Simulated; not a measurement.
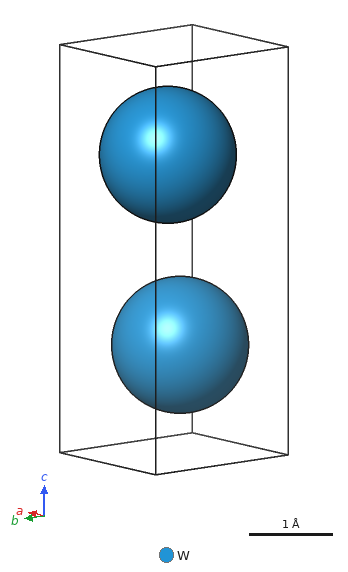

Starting structure of a crystal of W (built on the hcp type). A spheres-only model of the cell of the calculation, seen from a free direction.

Method: DFT r2SCAN, scalar-relativistic, plane waves, PAW.

Input file:
```yaml
crystal:
  lattice:
    - [2.7696723396, 0.0, 0.0]
    - [-1.3848361698, 2.3986066062, 0.0]
    - [0.0, 0.0, 4.9556162675]
  atoms:
    - { symbol: W, position: [0.3333333333, 0.6666666667, 0.75] }
    - { symbol: W, position: [0.6666666667, 0.3333333333, 0.25] }
basis:
  ecutwfc: 600
  ecutrho_ratio: 5
kpoints:
  mp_grid: { grid: [18, 18, 8] }
hamiltonian:
  xc: r2scan
scf:
  occupations: { method: gaussian, width: 0.05 }
output:
  forces: true
  stress: true
  eigenvalues: true
relax:
  f_tol: 0.02
  max_steps: 40
  cell: { stress_tol: 0.2, fix: [volume] }
```

### What does the optimiser find from here?

No atom moves by more than 0.005 Å relative to the cell. The drawn cell changes at constant volume: a = b 2.770 → 2.763 Å (−0.2 %), c 4.956 → 4.979 Å (+0.5 %). Near-neighbour distances that change, for instance: W1–W2 2.949 → 2.957 Å, W1–W1 2.770 → 2.763 Å. The space group stays P6_3/mmc (No. 194). The energy falls by 0.8 meV per atom in 1 accepted move (3 points after the start). All forces vanish by symmetry, so only the cell relaxes. Pressure: −2.82 GPa at the start and −2.52 GPa at the end. The line search rejected the trial step at point 1 of the run. The SCF was repeated once at an unchanged geometry on a basis and grid sized afresh for the cell, which shifted the energy by less than 0.05 meV per atom at most. The run took roughly 50 core-seconds on a shared host.

Final geometry:

```
CELL_PARAMETERS angstrom
2.76323 0.00000 0.00000
-1.38161 2.39303 0.00000
0.00000 0.00000 4.97875
ATOMIC_POSITIONS crystal
W 0.33333 0.66667 0.75000
W 0.66667 0.33333 0.25000
```
